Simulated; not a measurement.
# Offsets and T(E) for NaMgF3/KMgF3, part 2 of 6

Is the second crystal in NaMgF3/KMgF3 a barrier for electrons, for holes, or both? The lead is NaMgF3 perovskite(001) and the layer set into it KMgF3 perovskite(001), on a common net of side 3.93 Å (+0.0 % and -3.0 % against typed lattice constants near PBE's). Layer spacings come from each crystal relaxed along the normal on that net, and the joins take the mean spacing. The first steps treat the bulk crystals alone. r2SCAN has lattice constants of its own, so the true strain differs.

r2SCAN DFT, plane waves, PAW files (the session's first sound run).

So far. Step 3 (Band edges, strain 0, crystal NaMgF3 perovskite(001)): The searched edges give 6.98 eV, as on the mesh.

The structure was built from a prototype and need not be the compound's stable phase.

### Step 4. Relaxing along the normal, strain -0.0296, crystal KMgF3 perovskite(001)

System of this step: KMgF3. Symmetry: P4/mmm, No. 123, tetragonal system. The conventional cell has a = 3.930 Å, b = 3.930 Å, c = 4.134 Å, α = 90.00°, β = 90.00°, γ = 90.00°. Nearest to F lie 2 Mg at 2.07 Å and 4 K at 2.78 Å. K has 12 F at 2.78 to 2.85 Å nearest. Nearest to F lie 2 Mg at 1.97 Å and 4 K at 2.85 Å. Nearest to Mg lie 6 F at 1.97 to 2.07 Å. Farther neighbours and most contacts between anions are not listed.

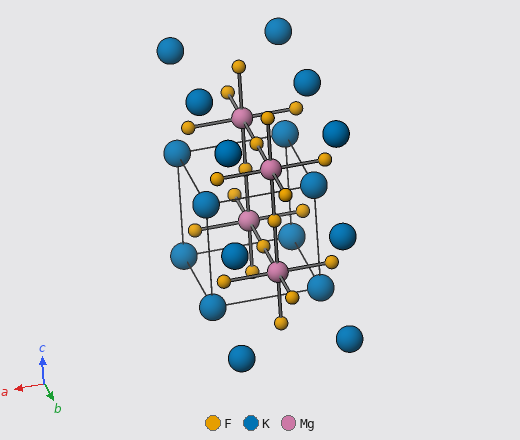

The cell of this step (fluorine orange, potassium blue, magnesium pink). 1×2×2 cells are drawn. Some periodic images of atoms are drawn too.

The crystal is held to the common net and relaxed along the normal.

The input, input.yaml:

```yaml
crystal:
  lattice:
    - [3.93, 0.0, 0.0]
    - [0.0, 3.93, 0.0]
    - [0.0, 0.0, 4.134]
  atoms:
    - { symbol: F, position: [0.5, 0.5, 0.0] }
    - { symbol: K, position: [0.0, 0.0, 0.0] }
    - { symbol: F, position: [0.5, 0.0, 0.5] }
    - { symbol: F, position: [0.0, 0.5, 0.5] }
    - { symbol: Mg, position: [0.5, 0.5, 0.5] }
kpoints:
  mp_grid: { grid: [6, 6, 6] }
scf:
  occupations: { method: fixed }
  max_iter: 120
hamiltonian:
  xc: r2scan
output: {}
relax:
  f_tol: 0.01
  max_steps: 40
  cell: { fix: [a, b, angles] }
```

On the command line:

```
$ dft run input.yaml --threads 4 --pin off --max-ram 20480MiB --backend cpu --events-out ev --progress --plain --runs-dir out
```

Numbers of over 12 decimals in the logs are rounded to 6 here.

The log of the run:

```text
[...]
Crystal: 5 atoms, lattice volume = 63.849 Å³
Basis set: ecut = 500 eV, 1615 PW (Γ), exchange–correlation on 120×120×128 points (64 copies of the dense FFT grid, shifted against one another)
Bands: 25, of which v1, the nominal top of the filled ones, is band 20 counted from 1 (19 counted from 0)
Symmetry: 16 space group operations
[...]
k-points: 40 of 216
[...]
SCF iter   1: F=—  HF=-5907.204580 eV  |F-HF|=—  |Δ(HF+E_count)|=         —  Δρ=7.97e-3  dr2=3.02e-2  dr2_τ=9.77e-2  ethr=1.77e-3  ⟨swp⟩=4.5  Hψ=4268  notcnv=0  defer=62
[...]
SCF iter   7: F=-5907.303979 eV  HF=-5907.303979 eV  |F-HF|=4.74e-9  |Δ(HF+E_count)|=   3.90e-8  Δρ=7.61e-6  dr2=2.04e-8  dr2_τ=4.20e-9  ethr=2.50e-10  ⟨swp⟩=4.0  Hψ=3315  notcnv=0
SCF 1 converged in 7 iterations: F = -5907.303979 eV  dr2 = 2.04e-8
[...]
relax step   1: F+E_penalty+E_count = -5907.30397884 eV  Δ(F+E_penalty+E_count) = +0.000e0 eV  max|allowed force component| = 3.558e-29 eV/Å  Δτ_max = 0.0000 Å  P = -0.615 GPa  Ω = 63.849 Å³  fix = [a, b, alpha, beta, gamma]  reactions: a +0.986, b +0.986 GPa  (7 SCF iters, dr2 threshold 1.00e-7 eV, accepted)
Crystal: 5 atoms, lattice volume = 63.231 Å³
[...]
SCF iter   5: F=-5907.317056 eV  HF=-5907.317056 eV  |F-HF|=1.21e-7  |Δ(HF+E_count)|=   5.32e-7  Δρ=2.54e-5  dr2=2.13e-7  dr2_τ=2.49e-8  ethr=1.25e-9  ⟨swp⟩=4.0  Hψ=3355  notcnv=0
SCF 2 converged in 5 iterations: F = -5907.317056 eV  dr2 = 2.13e-7
relax step   2: F+E_penalty+E_count = -5907.31705592 eV  Δ(F+E_penalty+E_count) = -1.308e-2 eV  max|allowed force component| = 3.542e-29 eV/Å  Δτ_max = 0.0000 Å  P = +0.016 GPa  Ω = 63.231 Å³  energy of the carried Pulay correction = +4.226e-4 eV  fix = [a, b, alpha, beta, gamma]  reactions: a +1.386, b +1.386 GPa  (5 SCF iters, dr2 threshold 5.00e-7 eV, accepted)
Crystal: 5 atoms, lattice volume = 61.694 Å³
Basis set: ecut = 500 eV, 1559 PW (Γ), exchange–correlation on 120×120×128 points (64 copies of the dense FFT grid, shifted against one another)
[...]
SCF iter   6: F=-5907.329145 eV  HF=-5907.329145 eV  |F-HF|=4.24e-10  |Δ(HF+E_count)|=   4.67e-7  Δρ=8.50e-6  dr2=3.34e-8  dr2_τ=3.42e-9  ethr=1.25e-9  ⟨swp⟩=2.8  Hψ=3664  notcnv=0
SCF 3 converged in 6 iterations: F = -5907.329145 eV  dr2 = 3.34e-8
relax step   3: F+E_penalty+E_count = -5907.32914513 eV  Δ(F+E_penalty+E_count) = -1.209e-2 eV  max|allowed force component| = 3.416e-29 eV/Å  Δτ_max = 0.0000 Å  P = +1.843 GPa  Ω = 61.694 Å³  energy of the carried Pulay correction = +1.506e-3 eV  fix = [a, b, alpha, beta, gamma]  reactions: a +2.475, b +2.475 GPa  (6 SCF iters, dr2 threshold 5.00e-7 eV, accepted)
[...]
relax step   4: F+E_penalty+E_count = -5907.32937900 eV  Δ(F+E_penalty+E_count) = -2.339e-4 eV  max|allowed force component| = 3.029e-29 eV/Å  Δτ_max = 0.0000 Å  P = +1.495 GPa  Ω = 61.963 Å³  energy of the carried Pulay correction = +1.313e-3 eV  fix = [a, b, alpha, beta, gamma]  reactions: a +2.275, b +2.275 GPa  (4 SCF iters, dr2 threshold 5.00e-7 eV, accepted)
[...]
relax step   5: F+E_penalty+E_count = -5907.32940412 eV  Δ(F+E_penalty+E_count) = -2.512e-5 eV  max|allowed force component| = 3.226e-29 eV/Å  Δτ_max = 0.0000 Å  P = +1.528 GPa  Ω = 61.936 Å³  energy of the carried Pulay correction = +1.332e-3 eV  fix = [a, b, alpha, beta, gamma]  reactions: a +2.293, b +2.293 GPa  (4 SCF iters, dr2 threshold 1.04e-8 eV, accepted)
Basis set: ecut = 500 eV, 1567 PW (Γ), exchange–correlation on 120×120×120 points (64 copies of the dense FFT grid, shifted against one another)
[...]
SCF iter   5: F=-5907.327813 eV  HF=-5907.327813 eV  |F-HF|=1.00e-11  |Δ(HF+E_count)|=   1.16e-9  Δρ=3.96e-7  dr2=4.87e-11  dr2_τ=1.23e-11  ethr=1.00e-12  ⟨swp⟩=3.0  Hψ=4303  notcnv=0
SCF 6 converged in 5 iterations: F = -5907.327813 eV  dr2 = 4.87e-11
relax step   6: F+E_penalty+E_count = -5907.32781313 eV  Δ(F+E_penalty+E_count) = +1.591e-3 eV  max|allowed force component| = 3.605e-29 eV/Å  Δτ_max = 0.0000 Å  P = +1.549 GPa  Ω = 61.936 Å³  fix = [a, b, alpha, beta, gamma]  reactions: a +2.306, b +2.306 GPa  stress off target by 3.36e-2 GPa on what of the cell is left free  SCF on the basis re-selected at this cell (its energy is not comparable with the rows above)  (5 SCF iters)
[...]
SCF converged after 5 iterations
Free energy (F): -5907.327813 eV
[...]
Internal energy: -5907.327813 eV  (E = F + TS)
E sigma→0 (E₀):  -5907.327813 eV
Fermi energy:    2.452197 eV
[...]
--- Stress (GPa, compression-positive) ---
        2.306223       0.000000       0.000000
        0.000000       2.306223       0.000000
        0.000000       0.000000       0.033596
  P = ⅓ Tr σ = 1.5487 GPa (15.487 kbar)
--- Relaxed structure (5 steps of the walk, 5 accepted, 1 SCFs on fresh bases) ---
[...]
cell:  # Å, volume = 61.9360 Å³
    - [3.93, 0.0, 0.0]
    - [0.0, 3.93, 0.0]
    - [0.0, 0.0, 4.010125]
  atoms:
    - { symbol: F, position: [0.5, 0.5, 0.0] }
    - { symbol: K, position: [0, 0, 0.0] }
    - { symbol: F, position: [0.5, 0, 0.5] }
    - { symbol: F, position: [0, 0.5, 0.5] }
    - { symbol: Mg, position: [0.5, 0.5, 0.5] }
```

Elapsed: 12 s, on 4 threads of Arm Neoverse V1, shared host; peak memory 0.52 GiB.

Step by step:

| step | energy less that of the first step (eV) | largest force component (eV/Å) | pressure (GPa) | volume (Å³) |
| --- | --- | --- | --- | --- |
| 1 | 0.0000 | 0.0000 | -0.62 | 63.85 |
| 2 | -0.0131 | 0.0000 | 0.02 | 63.23 |
| 3 | -0.0252 | 0.0000 | 1.84 | 61.69 |
| 4 | -0.0254 | 0.0000 | 1.50 | 61.96 |
| 5 | -0.0254 | 0.0000 | 1.53 | 61.94 |
| 6* | -0.0238 | 0.0000 | 1.55 | 61.94 |

Relaxation steps marked * repeat the geometry before them on a plane-wave basis chosen anew for their cell, so energy and pressure can jump there.

The run keeps the 16 symmetry operations that it works with, so distortions that break them were not tested.

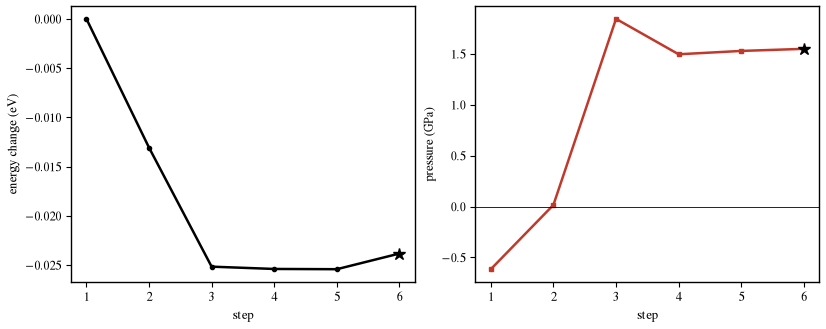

Energy and pressure along the relaxation. Stars mark steps on a basis chosen anew.

| conventional cell, symmetrised | before | after | change |
| --- | --- | --- | --- |
| a (Å) | 3.930 | 3.930 | +0.0 % |
| b (Å) | 3.930 | 3.930 | +0.0 % |
| c (Å) | 4.134 | 4.010 | -3.0 % |
| volume (Å³/atom) | 12.77 | 12.39 | -3.0 % |

Final coordinates:

```cif
data_structure
_symmetry_space_group_name_H-M 'P 1'
_symmetry_Int_Tables_number 1
_cell_length_a 3.9300
_cell_length_b 3.9300
_cell_length_c 4.0101
_cell_angle_alpha 90.000
_cell_angle_beta 90.000
_cell_angle_gamma 90.000
_cell_volume 61.94
loop_
_atom_site_label
_atom_site_type_symbol
_atom_site_fract_x
_atom_site_fract_y
_atom_site_fract_z
_atom_site_occupancy
F1 F 0.50000 0.50000 0.00000 1
K2 K 0.00000 0.00000 0.00000 1
F3 F 0.50000 0.00000 0.50000 1
F4 F 0.00000 0.50000 0.50000 1
Mg5 Mg 0.50000 0.50000 0.50000 1
```

This step gave:

- free energy: -5907.3278 eV
- Fermi energy: 2.452 eV
- pressure: 1.549 GPa

The cell shrank by 3.0 % in volume.

### Step 5. The bulk crystal and its band edges, strain -0.0296, crystal KMgF3 perovskite(001)

The band edges of the next crystal.

Changes to input.yaml since step 4:

```diff
@@ -4,3 +4,3 @@
     - [0.0, 3.93, 0.0]
-    - [0.0, 0.0, 4.134]
+    - [0.0, 0.0, 4.010124574]
   atoms:
@@ -13,2 +13,3 @@
   mp_grid: { grid: [6, 6, 6] }
+  band_path: { path: [VBM, CBM], npoints: 24 }
 scf:
@@ -18,6 +19,7 @@
   xc: r2scan
-output: {}
-relax:
-  f_tol: 0.01
-  max_steps: 40
-  cell: { fix: [a, b, angles] }
+output:
+  eigenvalues: true
+checkpoint:
+  write: KMgF3.run
+  compress: false
+  write_wavefunctions: false
```

The log of the run:

```text
[...]
Crystal: 5 atoms, lattice volume = 61.936 Å³
Basis set: ecut = 500 eV, 1567 PW (Γ), exchange–correlation on 120×120×120 points (64 copies of the dense FFT grid, shifted against one another)
Bands: 25, of which v1, the nominal top of the filled ones, is band 20 counted from 1 (19 counted from 0)
Symmetry: 16 space group operations
[...]
k-points: 40 of 216
[...]
SCF iter   1: F=—  HF=-5907.227002 eV  |F-HF|=—  |Δ(HF+E_count)|=         —  Δρ=8.04e-3  dr2=2.97e-2  dr2_τ=1.02e-1  ethr=1.77e-3  ⟨swp⟩=4.4  Hψ=4252  notcnv=0  defer=64
[...]
SCF iter   6: F=-5907.327813 eV  HF=-5907.327813 eV  |F-HF|=4.63e-8  |Δ(HF+E_count)|=   3.39e-7  Δρ=1.49e-5  dr2=6.89e-8  dr2_τ=1.85e-8  ethr=2.50e-10  ⟨swp⟩=8.4  Hψ=4989  notcnv=0
SCF 1 converged in 6 iterations: F = -5907.327813 eV  dr2 = 6.89e-8
[...]
SCF converged after 6 iterations
Free energy (F): -5907.327813 eV
[...]
Internal energy: -5907.327813 eV  (E = F + TS)
E sigma→0 (E₀):  -5907.327813 eV
Fermi energy:    2.452161 eV
[...]
--- Band table (eV; the first three rows and the last of 40) ---
  k-point 0: bands = [... 16 lower, 1.7997, 2.1270, 2.1274, 2.1274, 10.8849, 13.2814, 13.3820, 15.6130, ... 1 higher]
  k-point 1: bands = [... 16 lower, 1.7551, 1.8710, 2.0718, 2.0718, 11.3651, 13.5217, 13.6787, 15.7773, ... 1 higher]
  k-point 2: bands = [... 16 lower, 1.6676, 1.6676, 1.9587, 1.9587, 12.5378, 14.0308, 14.2394, 16.1176, ... 1 higher]
  k-point 39: bands = [... 16 lower, 1.3453, 2.4344, 2.4344, 2.4522, 13.9240, 13.9240, 13.9335, 17.3413, ... 1 higher]
```

The job ended after 6.5 s (4 threads; peak memory 0.46 GiB; 22 s of CPU time).

Numbers from this step:

```
gap on the k-mesh   : 8.433 eV
gap on path         : 8.433 eV, by band count; negative where bands overlap
edge places on path : 0, 1.375 1/A along the path
```

The electronic bands at the labelled points (eV, zero at the Fermi level (highest filled level under fixed occupations); # counts the bands kept):

| point | #6 | #7 | #8 | #9 |
| --- | --- | --- | --- | --- |
| VBM | -1.11 | -0.02 | -0.02 | 0.00 |
| CBM | -0.65 | -0.33 | -0.32 | -0.32 |

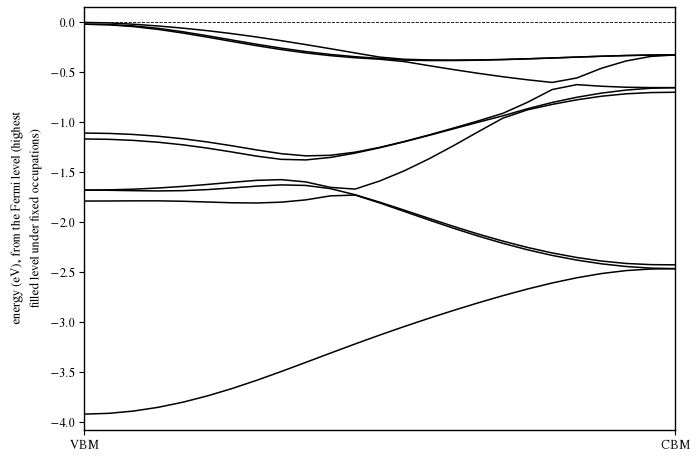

Electronic bands along the path.

The searched edges give 8.43 eV, as on the mesh.

(Continued in part 3 of 6.)

[Logs are printed without paths, hosts, clocks, repeated set-up lines and the standing remarks that a program may print on its own settings, such as how far it seeks lower states.]

[Hosts, paths, dates, database ids (printed as entryN), source tags and the programs' standing remarks are cut or masked in the printed files.]
